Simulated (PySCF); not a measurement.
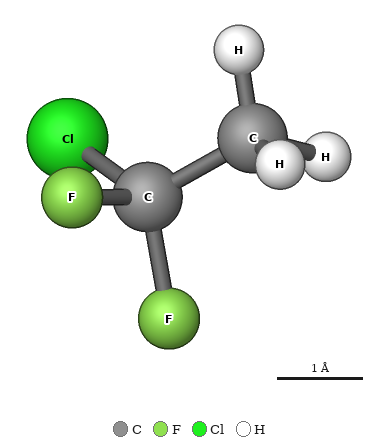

Figure 1. The structure (ball-and-stick view, seen at a tilt). Bond lengths as drawn: C–C 1.51 Å, C–Cl 1.79 Å, C–F 1.40 to 1.47 Å and C–H 1.06 to 1.28 Å.

**Run report: C2H3ClF2, NMR shielding calculation**

System: C2H3ClF2 (1-Chloro-1,1-Difluoroethane).
Method: GIAO PBE0/pcSseg-1 NMR shielding, non-relativistic, gas phase (PySCF 2.14.0).

The geometry comes from this level: GFN2-xTB, MD frame at 7500 fs, 800 K. Figures and captions count atoms from 1; the log counts them from 0 in places.

### The input
```
{"job": {"kind": "nmr", "xc": "PBE0", "basis": "pcSseg-1", "pop": false}, "charge": 0, "multiplicity": 1}
C      0.688507    -0.404336    -2.877616
C     -0.658420     0.266705    -2.713079
F     -1.599865    -0.758670    -2.867279
F     -0.951938     1.130989    -3.868252
Cl    -1.109281     1.059218    -1.171610
H      0.752422    -1.128547    -3.722273
H      0.928567    -0.987049    -2.025769
H      1.505016     0.576800    -2.972580
```

The first line tells a small driver script what to run in PySCF; the rest is the geometry in Å.

Run as:
```bash
OMP_NUM_THREADS=1 python <driver script> task.json out
```

### What the program printed
```
coarse grid: 7832 points
cycle   1  E = -737.2165727920  dE =  3.598e-01  |g| = 8.448e-01  |ddm| = 2.273e+00
cycle   2  E = -736.9487316244  dE =  2.678e-01  |g| = 1.554e+00  |ddm| = 1.253e+00
cycle   3  E = -737.3543833594  dE = -4.057e-01  |g| = 7.157e-02  |ddm| = 8.103e-01
cycle   4  E = -737.3549723355  dE = -5.890e-04  |g| = 5.457e-02  |ddm| = 8.107e-02
cycle   5  E = -737.3555381383  dE = -5.658e-04  |g| = 1.011e-02  |ddm| = 3.642e-02
cycle   6  E = -737.3555543047  dE = -1.617e-05  |g| = 2.905e-03  |ddm| = 7.451e-03
cycle   7  E = -737.3555556601  dE = -1.355e-06  |g| = 6.252e-04  |ddm| = 2.085e-03
final grid: 73488 points
cycle   8  E = -737.3979611401  dE = -3.196e-05  |g| = 7.318e-03  |ddm| = 1.565e-02
cycle   9  E = -737.3979488314  dE =  1.231e-05  |g| = 1.123e-02  |ddm| = 1.062e-02
cycle  10  E = -737.3979713489  dE = -2.252e-05  |g| = 9.099e-04  |ddm| = 6.121e-03
cycle  11  E = -737.3979714638  dE = -1.149e-07  |g| = 3.182e-04  |ddm| = 7.806e-04
cycle  12  E = -737.3979714831  dE = -1.934e-08  |g| = 7.935e-05  |ddm| = 2.110e-04
cycle  13  E = -737.3979714839  dE = -8.374e-10  |g| = 3.088e-05  |ddm| = 6.298e-05
```

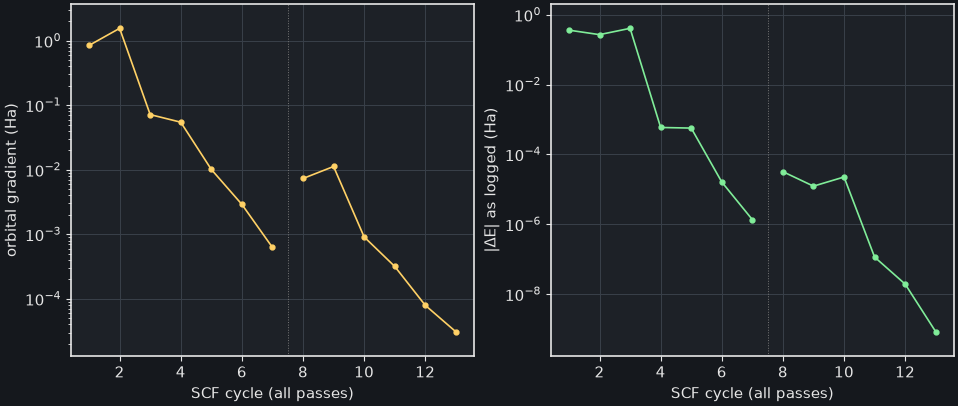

Figure 2. Convergence of the self-consistent field: orbital gradient and size of the energy change against the SCF cycle. The dotted line marks the change from a coarse to the final integration grid. The first 7 cycles use a coarse grid, the final grid takes over at cycle 8, and the field converges after 13 cycles in all.

```
converged SCF energy = -737.3979714839

GIAO shielding tensors (ppm)
atom      isotropic    diamagn.    paramagn.     s11        s22        s33       span
  0 C      142.699     251.991    -109.292    123.307    131.761    173.029     49.723
  1 C       23.967     243.679    -219.712     11.484     28.246     32.172     20.687
  2 F      177.586     473.546    -295.961     71.096    177.523    284.137    213.042
  3 F      151.287     468.144    -316.857      5.437    120.640    327.785    322.347
  4 Cl     548.453    1148.186    -599.733    252.475    373.008   1019.875    767.400
  5 H       27.961      25.023       2.938     24.702     25.845     33.335      8.633
  6 H       29.741      32.954      -3.213     26.460     28.630     34.132      7.671
  7 H       25.685      24.092       1.593     22.440     23.924     30.691      8.251
```

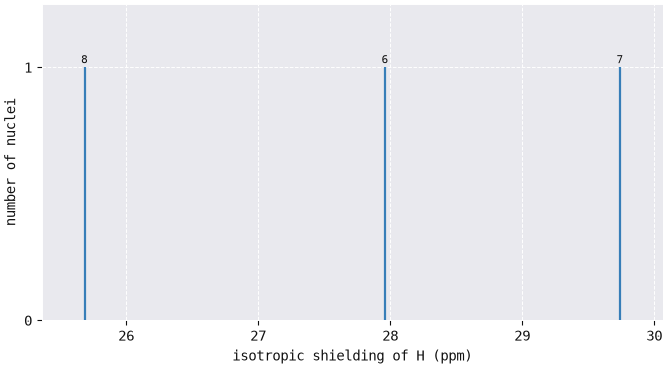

Figure 3. Isotropic shieldings of the hydrogen nuclei in this fixed geometry, labelled by atom number; shielding grows to the right, so chemical shift grows to the left. The least shielded is H8 (25.7 ppm), the most shielded H7 (29.7 ppm).

### Key numbers

| quantity | value |
| --- | --- |
| outcome | converged |
| total energy | −737.397971 hartree |
| HOMO | −9.71 eV |
| LUMO | −0.25 eV |
| dipole moment | 2.62 D |
| isotropic shielding, C | 24.0 to 142.7 ppm |
| isotropic shielding, F | 151.3 to 177.6 ppm |
| isotropic shielding, Cl | 548.5 ppm |
| isotropic shielding, H | 25.7 to 29.7 ppm |
| hardware | 1 CPU thread, shared host |
| wall time | 4 s |
| peak memory | 0.5 GiB |

Hardware: one thread of Intel Xeon Platinum 8581C. The machine was shared with other jobs.
